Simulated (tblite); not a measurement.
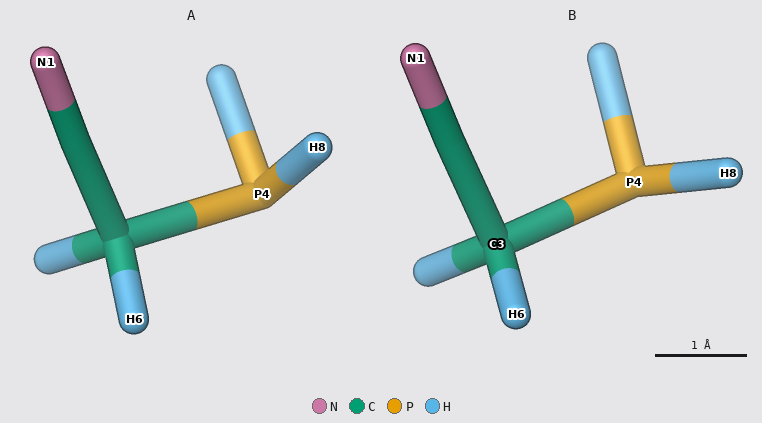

Two geometries of C$_{2}$H$_{4}$NP, drawn at one scale. One is the start of a relaxation, the other its converged end. Style: stick. Shown at a tilt.

All numbers below come from tblite, GFN2-xTB geometry optimisation, gas phase. 

Which geometry has the lower energy?

Structure A is the relaxed one. The atom that moves furthest after the best rigid fit is an H atom (0.44 Å). By element the largest moves are H 0.44 Å, P 0.17 Å, N 0.14 Å, C 0.09 Å. Among the contacts that change: H–P 1.487 → 1.397 Å, H–P 1.460 → 1.396 Å, C–C 1.494 → 1.432 Å, C–N 1.168 → 1.144 Å. Among the angles between lasting bonds that change: H–P–H 105.8° → 91.9°, C–P–H 105.3° → 95.2°, C–C–P 104.4° → 110.6°. The energy falls by 0.602 eV in 53 geometry steps.

Timing: the GFN2-xTB geometry optimisation behind this (8 atoms in its input) took 0.15 s on one thread of Intel Xeon Platinum 8488C, with a peak memory of 0.18 GiB. The host was shared with other jobs.
